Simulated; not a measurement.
# What a change does: single-point calculation on CH7NO2Si

System: CH7NO2Si.
Method of the first run: RKS SPW92 (LDA)/def2-SVP.

The geometry comes from this level: PBE0-D4/def2-TZVP. Text and figures count atoms from 1; the logs count them from 0 in places.

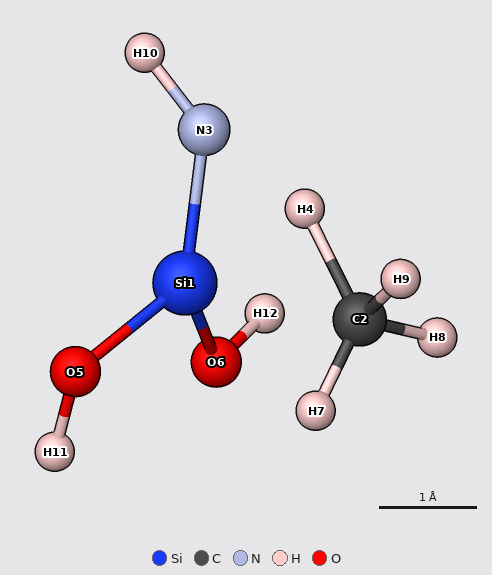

The input geometry (ball-and-stick view, seen at a tilt; atoms are numbered from 1 in the order of the input). Bond lengths as drawn: C–H 1.09 to 1.29 Å, H–N 1.00 Å, H–O 0.96 Å, N–Si 1.61 Å and O–Si 1.63 to 1.64 Å.

**The input, the first run**
```yaml
crystal:
  periodic: [false, false, false]
  atoms:
    - {symbol: Si, position_ang: [-0.418222, 0.572518, 0.154076]}
    - {symbol: C, position_ang: [0.962082, -1.031914, -0.231708]}
    - {symbol: N, position_ang: [-0.447071, 0.921997, -1.418035]}
    - {symbol: H, position_ang: [0.507877, -0.177815, -1.087880]}
    - {symbol: O, position_ang: [0.308806, 1.472395, 1.302483]}
    - {symbol: O, position_ang: [-1.587554, -0.232086, 0.971463]}
    - {symbol: H, position_ang: [1.369733, -0.845810, 0.765218]}
    - {symbol: H, position_ang: [0.402406, -1.964193, -0.242230]}
    - {symbol: H, position_ang: [1.844767, -1.130012, -0.872834]}
    - {symbol: H, position_ang: [-0.696732, 1.737025, -1.950274]}
    - {symbol: H, position_ang: [-0.005902, 1.334919, 2.198956]}
    - {symbol: H, position_ang: [-2.240088, -0.657125, 0.410766]}
basis:
  gaussian: {orbitals: def2-SVP}
hamiltonian: {xc: lda}
```

Command:
```bash
dft run in.yaml --threads 8 --pin off --events-out ev --progress --plain --max-ram 19148MiB
```

Hardware: 8 threads of Intel Xeon @ 2.50GHz, 31 GiB of memory available, shared host.

**Output (the first run)**
```
Functional definition: SPW92
  exchange = slater_x
  correlation = pw_c
1218 factors; their error is unknown
mean field evaluation 1: about -14500.8270 eV, gradient 1.0e2 eV
mean field evaluation 2: about -14444.7155 eV, gradient 1.8e2 eV
mean field evaluation 4: about -14521.6787 eV, gradient 1.6e1 eV
mean field evaluation 8: about -14522.1616 eV, gradient 3.6e-1 eV
mean field evaluation 16: about -14522.0997 eV, gradient 1.7e-4 eV
mean field -14522.09972049 eV, -533.6773212951 hartree, gradient 8.1e-5 eV, S^2 0.000000; 0 other end points of the search recorded, 0 dependent functions left out
reference -14522.09975335 eV, -533.6773225028 hartree; 25, 25 occupied and 84, 84 virtual orbitals, 1218 factors
Total energy: -14522.09975335 eV, -533.6773225028 hartree
```

The input of the second run differs as follows (lines with − go, lines with + come):
```diff
-    - {symbol: Si, position_ang: [-0.418222, 0.572518, 0.154076]}
-    - {symbol: C, position_ang: [0.962082, -1.031914, -0.231708]}
-    - {symbol: N, position_ang: [-0.447071, 0.921997, -1.418035]}
-    - {symbol: H, position_ang: [0.507877, -0.177815, -1.087880]}
-    - {symbol: O, position_ang: [0.308806, 1.472395, 1.302483]}
-    - {symbol: O, position_ang: [-1.587554, -0.232086, 0.971463]}
-    - {symbol: H, position_ang: [1.369733, -0.845810, 0.765218]}
-    - {symbol: H, position_ang: [0.402406, -1.964193, -0.242230]}
-    - {symbol: H, position_ang: [1.844767, -1.130012, -0.872834]}
-    - {symbol: H, position_ang: [-0.696732, 1.737025, -1.950274]}
-    - {symbol: H, position_ang: [-0.005902, 1.334919, 2.198956]}
-    - {symbol: H, position_ang: [-2.240088, -0.657125, 0.410766]}
+    - {symbol: Si, position_ang: [-0.961489, 1.024977, 0.158589]}
+    - {symbol: C, position_ang: [1.426301, -1.320234, -0.309911]}
+    - {symbol: N, position_ang: [-1.221404, 1.468662, -1.331920]}
+    - {symbol: H, position_ang: [0.938687, -0.774122, -1.119806]}
+    - {symbol: O, position_ang: [0.048839, 1.553796, 1.307524]}
+    - {symbol: O, position_ang: [-1.824158, -0.174758, 0.830882]}
+    - {symbol: H, position_ang: [2.106517, -0.654704, 0.221117]}
+    - {symbol: H, position_ang: [0.677282, -1.710189, 0.380418]}
+    - {symbol: H, position_ang: [1.988607, -2.152618, -0.732579]}
+    - {symbol: H, position_ang: [-0.727140, 2.212577, -1.798016]}
+    - {symbol: H, position_ang: [0.022492, 1.094786, 2.151134]}
+    - {symbol: H, position_ang: [-2.474433, -0.568275, 0.242567]}
```

How does the second run compare with the first run?

With the same method and basis, the second run lies 10.6 kcal/mol lower.

**Output (the second run)**
```
Functional definition: SPW92
  exchange = slater_x
  correlation = pw_c
1218 factors; their error is unknown
mean field evaluation 1: about -14498.1202 eV, gradient 1.1e2 eV
mean field evaluation 2: about -14421.9663 eV, gradient 1.8e2 eV
mean field evaluation 4: about -14522.2466 eV, gradient 1.4e1 eV
mean field evaluation 8: about -14522.6219 eV, gradient 2.4e-1 eV
mean field evaluation 16: about -14522.5596 eV, gradient 1.8e-4 eV
mean field -14522.55964213 eV, -533.6942231037 hartree, gradient 4.5e-5 eV, S^2 0.000000; 0 other end points of the search recorded, 0 dependent functions left out
reference -14522.55967610 eV, -533.6942243521 hartree; 25, 25 occupied and 84, 84 virtual orbitals, 1218 factors
Total energy: -14522.55967610 eV, -533.6942243521 hartree
```

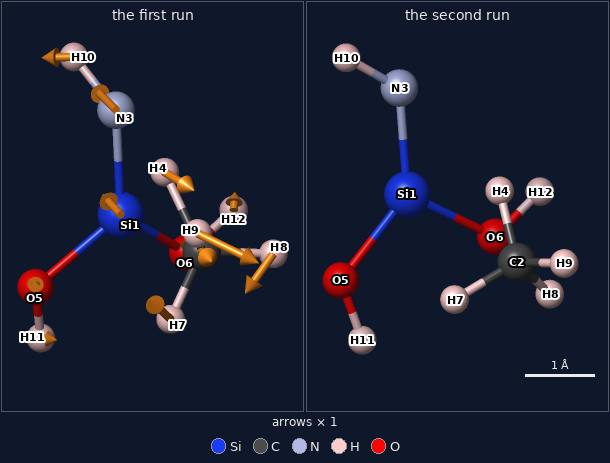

The two input geometries at one scale (ball-and-stick view, seen at a tilt). The orange arrows on the first give the shifts of the atoms after the best rigid fit, at true length. The atom that moves furthest after the best rigid fit is H9 (1.04 Å). Largest moves by element: H 1.04 Å, N 0.95 Å, Si 0.71 Å, C 0.55 Å, O 0.29 Å. Among the contacts that change: C2–H4 1.292 → 1.092 Å, Si1–N3 1.611 → 1.577 Å, Si1–O6 1.638 → 1.623 Å, Si1–O5 1.630 → 1.619 Å.

**The two runs side by side**

| quantity | the first run | the second run |
| --- | --- | --- |
| outcome | converged | converged |
| total energy (hartree) | −533.677323 | −533.694224 |
| basis functions | 109 | 109 |

Two timed runs behind this (inputs of 12 atoms) needed 0.45 s of wall time each, on 8 threads of Intel Xeon Platinum 8259CL. The machines were shared, so the times are rough. The program was a development build.
